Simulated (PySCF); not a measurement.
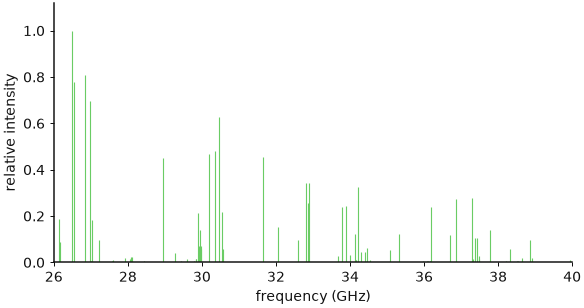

C₂H₉B₂P, SMILES BPB(C)C. Simulated rotational absorption lines between 26 and 40 GHz at 1.5 K: rigid rotor with the equilibrium constants and dipole of one optimised conformer (PBE0-D3(BJ)/def2-SVP, PySCF 2.14.0), commonest isotopes; no centrifugal distortion, hyperfine structure, internal rotation or nuclear-spin weights; lines within 1 MHz of each other are summed.

What are the rotational constants, and what kind of rotor is it?

Rotational constants A, B, C = 6.147, 2.437, 1.785 GHz; Ray's κ = −0.70, an asymmetric top on the prolate side.

Which dipole components drive the lines?

|μa|, |μb|, |μc| = 1.56, 0.59, 0.01 D; a-type lines carry 76 % of the intensity in this range.

Caveats: coarse grid, loose stop and no frequency check, small forces are noise and the end may be a saddle.

Cost: the PBE0-D3(BJ)/def2-SVP geometry optimisation behind this (14 atoms in its input) took 92 s of wall time on one thread of Arm Neoverse N1, with a peak memory of 0.52 GiB. The host was shared with other jobs, which can slow a run.
